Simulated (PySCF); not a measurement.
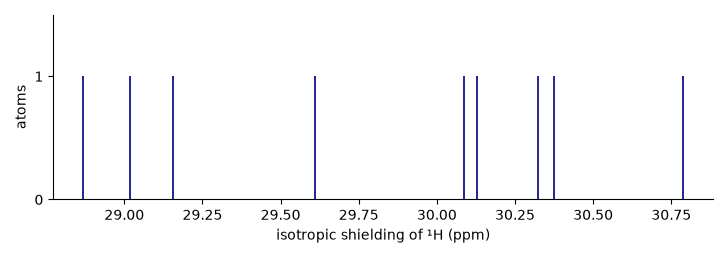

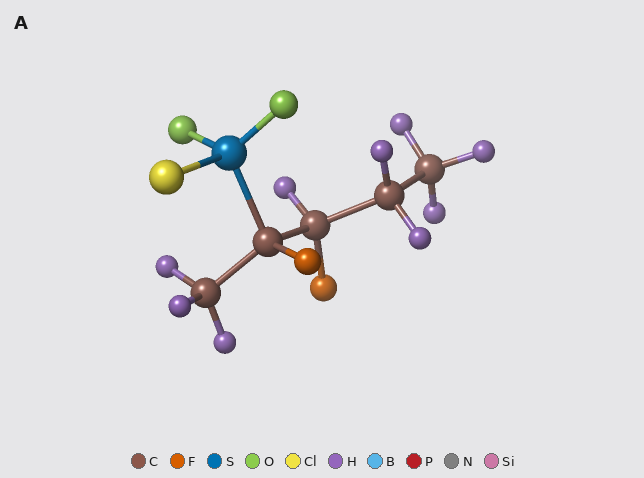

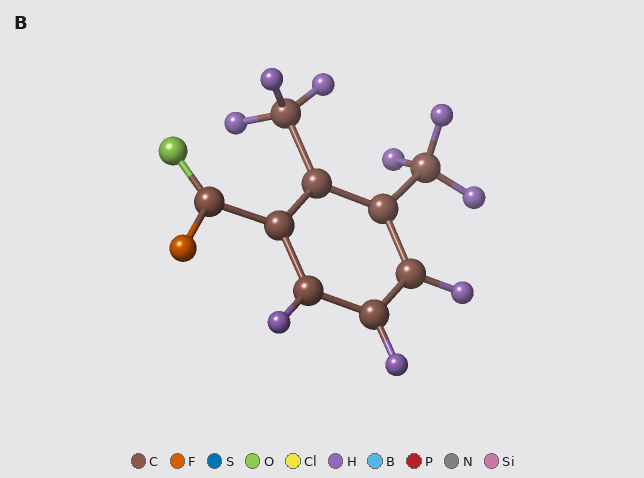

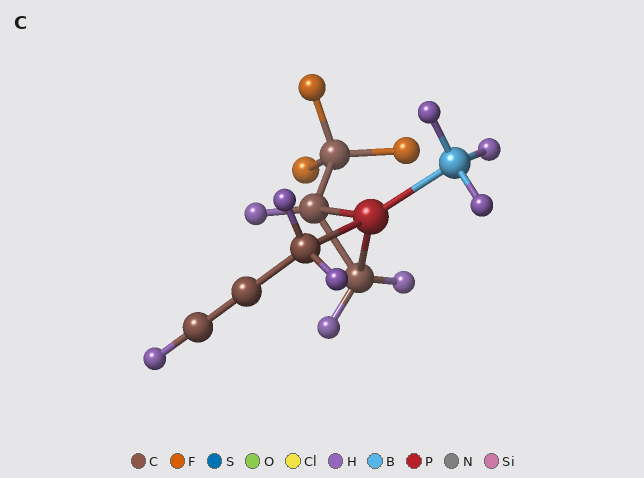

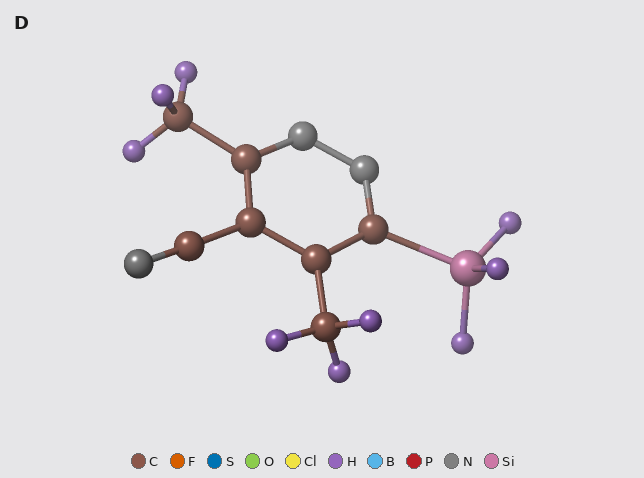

The sticks are computed shieldings of one of the molecules, for one fixed geometry (GFN2-xTB) with near-equal lines merged to their mean. Low shielding means a high chemical shift. Method: GIAO PBE0/pcSseg-1 NMR shielding, non-relativistic, gas phase (PySCF 2.14.0).

Which molecule gives this pattern?

C, `[BH3-][P@+]1(CC#C)C[C@@H]1C(F)(F)F`. Its 9 H atoms give lines at 28.87, 29.02, 29.16, 29.61, 30.09, 30.13, 30.32, 30.37, 30.79 ppm.

The geometry is semi-empirical. Around B, P, Si such bond lengths and angles can be off by a tenth of an ångström or more and by several degrees, and values that hang on the shape move with them.

Run times: 4 timed runs behind this (PBE0/pcSseg-1 NMR shielding; inputs of 20 atoms) needed 47 to 85 s of wall time each, on one thread of Arm Neoverse N1 or Arm Neoverse V2. The hosts were shared with other jobs, which can slow a run.
